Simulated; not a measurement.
**C₂H₈O₂Si (SMILES CC(O)[SiH2]O): density, localisation and related maps**

```xyz
13

C    -0.9894    0.5684    1.1012
C     0.2433   -0.1820    0.6480
O     1.3273    0.7680    0.6053
Si    0.0995   -0.8807   -1.1044
O    -0.1225    0.3710   -2.1521
H    -0.8148    1.0389    2.0720
H    -1.8391   -0.1121    1.1925
H    -1.2576    1.3507    0.3873
H     0.4681   -0.9719    1.3786
H     2.1539    0.2828    0.5349
H    -1.0470   -1.8049   -1.2944
H     1.3768   -1.6039   -1.3858
H     0.4218    1.1409   -1.9683
```

Geometry: PBE0-D4/def2-TZVP.

Computed with RKS PBE0-D4/def2-TZVPP.

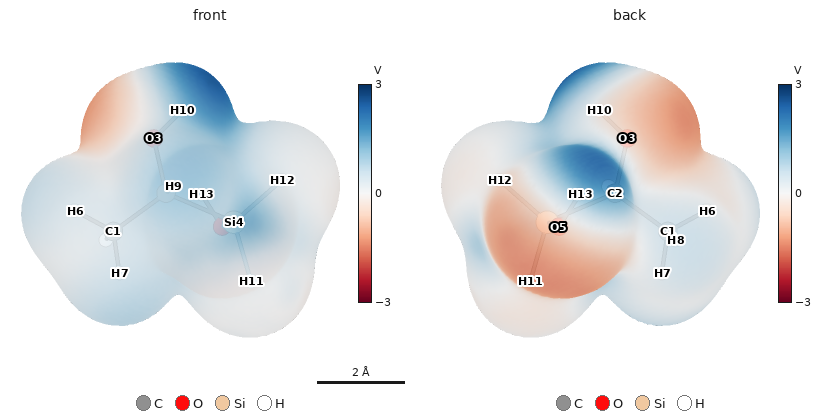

Figure 1. The molecular electrostatic potential painted on the density surface at 0.002 e/bohr³, seen from the front and from behind; the colour scale runs from red (negative) to blue (positive).

### Which sites attract a positive test charge, and which a negative one?

A positive charge is drawn to the negative regions and a negative charge to the positive ones. The most negative region (about −1.4 V, or −32 kcal/mol for a unit charge) lies over O5, the most positive (about +2.4 V, or +55 kcal/mol for a unit charge) over H10. O5 is a likely acceptor of a hydrogen bond.

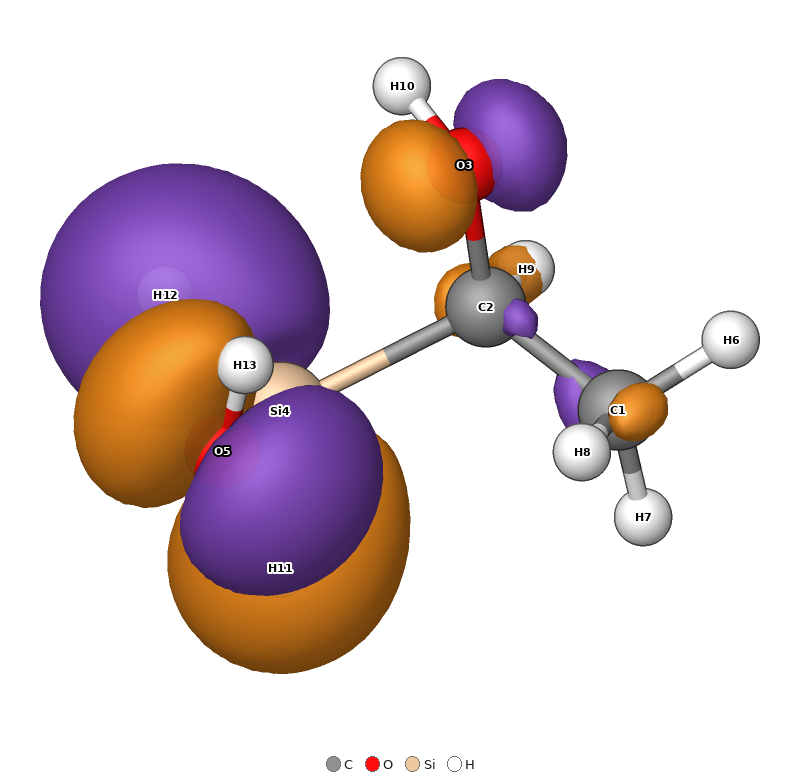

Figure 2. The HOMO−1 at ±0.1 Å⁻³ᐟ² (orange and purple are the two phases), seen at an oblique angle.

### What is the character of this orbital?

By Hirshfeld shares it lies mainly on O5 (about 35 %), Si4 (about 20 %), H12 (about 20 %) and H11 (about 10 %). Its energy is −8.74 eV.

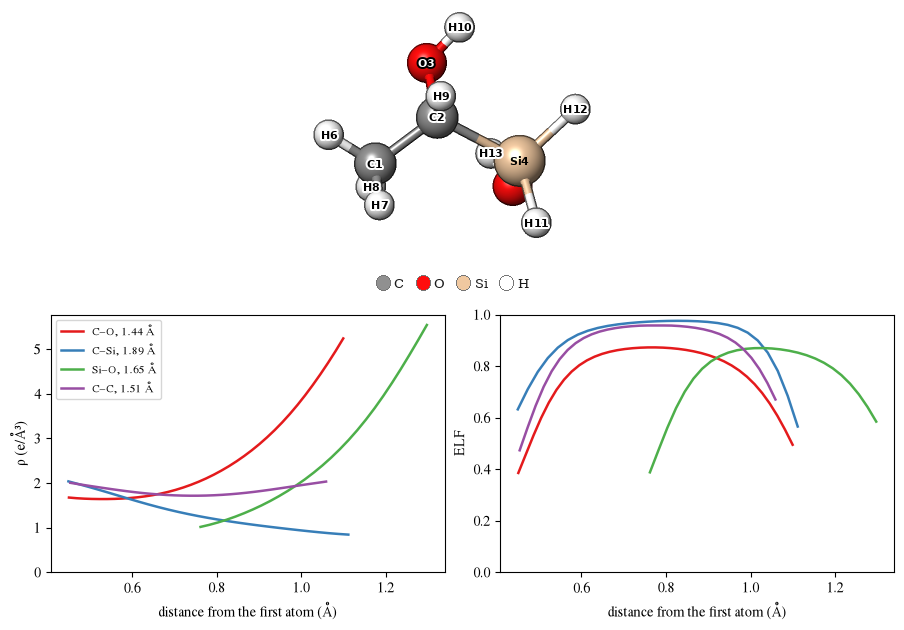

Figure 3. Electron density and electron localisation function along straight lines between neighbouring atoms. The curves leave out the atomic cores. The structure is drawn too.

### Compare the contacts.

C–O (1.44 Å): the density is about 1.9 e/Å³ at the midpoint, with its minimum of 1.6 e/Å³ about 0.5 Å from C; the ELF peaks at about 0.85 between the atoms (a polar covalent bond).
C–Si (1.89 Å): the density is about 0.99 e/Å³ at the midpoint; the ELF peaks at about 1 between the atoms (localised, covalent bonding).
Si–O (1.65 Å): the density is about 1.2 e/Å³ at the midpoint; the ELF peaks at about 0.85 between the atoms (a polar covalent bond).
C–C (1.51 Å): ρ at the midpoint is about 1.7 e/Å³; the ELF peaks at about 0.95 between the atoms; a shared electron pair.

Timing: the PBE0-D4/def2-TZVPP single point behind this (13 atoms in its input) needed 3.3 s of wall time on 4 threads of Arm Neoverse V1. Command: `dft run in.yaml --threads 4 --pin off --events-out ev --progress --plain --max-ram 10444MiB`. The host was shared with other jobs. The program was a development build.
